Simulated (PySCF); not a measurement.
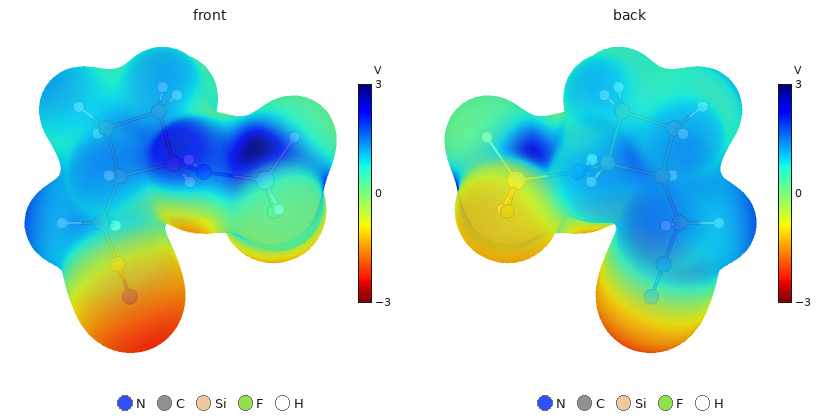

Figure 1: C6H11FN2Si. The molecular electrostatic potential painted on the density surface at 0.004 e/bohr³, seen from the front and from behind; the colour scale runs from red (negative) to blue (positive).

Geometry: GFN2-xTB.

Computed with PBE0/pcSseg-1, SCF density, gas phase, non-relativistic in PySCF.

```yaml
atoms:
  - { symbol: N, position_ang: [-1.9600, -0.9801, -2.8323] }
  - { symbol: C, position_ang: [-2.0220, -0.3660, -1.8706] }
  - { symbol: C, position_ang: [-2.1069, 0.3824, -0.6423] }
  - { symbol: C, position_ang: [-1.1083, -0.1487, 0.3837] }
  - { symbol: C, position_ang: [-1.0428, 0.5741, 1.7409] }
  - { symbol: C, position_ang: [0.4907, 0.5499, 1.6638] }
  - { symbol: C, position_ang: [0.3841, 0.1812, 0.1647] }
  - { symbol: N, position_ang: [1.2075, -0.8662, -0.3556] }
  - { symbol: Si, position_ang: [2.6876, -0.6351, -1.1872] }
  - { symbol: F, position_ang: [2.4505, 0.6807, -2.0785] }
  - { symbol: H, position_ang: [-3.1264, 0.2917, -0.2538] }
  - { symbol: H, position_ang: [-1.9080, 1.4362, -0.8568] }
  - { symbol: H, position_ang: [-1.2502, -1.2256, 0.5080] }
  - { symbol: H, position_ang: [-1.4937, 0.0541, 2.5833] }
  - { symbol: H, position_ang: [-1.4452, 1.5840, 1.6909] }
  - { symbol: H, position_ang: [0.9281, -0.2584, 2.2473] }
  - { symbol: H, position_ang: [1.0069, 1.4776, 1.8971] }
  - { symbol: H, position_ang: [0.5170, 1.0551, -0.4743] }
  - { symbol: H, position_ang: [1.0555, -1.7438, 0.1168] }
  - { symbol: H, position_ang: [2.8865, -1.7632, -2.0758] }
  - { symbol: H, position_ang: [3.8401, -0.2630, -0.3698] }
```

Which sites attract a positive test charge, and which a negative one?

Answer. A positive charge is drawn to the negative regions and a negative charge to the positive ones. The most negative region (about −2.2 V) lies over N1, the most positive (about +2.6 V) over Si9. N1 is a likely acceptor of a hydrogen bond.

How polar is the molecule by this calculation?

Answer. Its dipole moment is 5.10 D.

Timing: the PBE0/pcSseg-1 NMR shielding run behind this (21 atoms in its input) needed 2 min of wall time on one thread of Arm Neoverse N1, with a peak memory of 1.1 GiB. The host was shared, so the time is rough.
